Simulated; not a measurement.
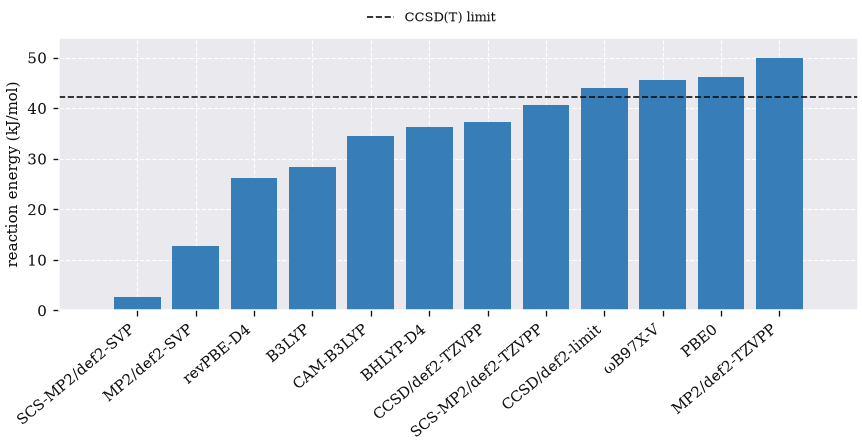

Electronic reaction energy of C₂H₇NOSi (N[Si]1(O)CC1) → C₂H₇NOSi (CN(C)[Si]O) [singlet] (SMILES in brackets) at several levels (functionals in def2-TZVPP unless a basis is named), isolated molecules at PBE0-D4 triple-zeta geometries, minima by their frequencies, no zero-point or thermal terms. The line is frozen-core CCSD(T) at the basis limit (MP2 extrapolated from triple and quadruple zeta, plus CCSD(T) less MP2 in a smaller set). No dispersion term is added to B3LYP, CAM-B3LYP and PBE0. The distance of SCS-MP2/def2-SVP, MP2/def2-SVP, CCSD/def2-TZVPP, SCS-MP2/def2-TZVPP and MP2/def2-TZVPP to the limit includes basis error. The limit lies 6.7 kJ/mol from CCSD(T)/def2-TZVPP, so the line itself is uncertain by a part of that.

> What do zero-point energy and temperature add?

Zero-point change 6.1 kJ/mol; at 298.15 K and 1 bar the CCSD(T) limit plus thermal terms gives an enthalpy of reaction of 48.5 and a free energy of 45.3 kJ/mol (harmonic PBE0-D4 modes, ideal gas).

> Give the values.

| level | kJ/mol | less CCSD(T) limit |
| --- | --- | --- |
| SCS-MP2/def2-SVP | 2.6 | −39.6 |
| MP2/def2-SVP | 12.8 | −29.4 |
| revPBE-D4 | 26.1 | −16.1 |
| B3LYP | 28.4 | −13.8 |
| CAM-B3LYP | 34.6 | −7.6 |
| BHLYP-D4 | 36.3 | −5.9 |
| CCSD/def2-TZVPP | 37.2 | −4.9 |
| SCS-MP2/def2-TZVPP | 40.6 | −1.6 |
| CCSD/def2-limit | 44.0 | 1.8 |
| ωB97X-V | 45.6 | 3.4 |
| PBE0 | 46.3 | 4.1 |
| MP2/def2-TZVPP | 49.9 | 7.7 |
| CCSD(T) limit | 42.2 | 0.0 |

Known limits of this run: one conformer of each flexible molecule.
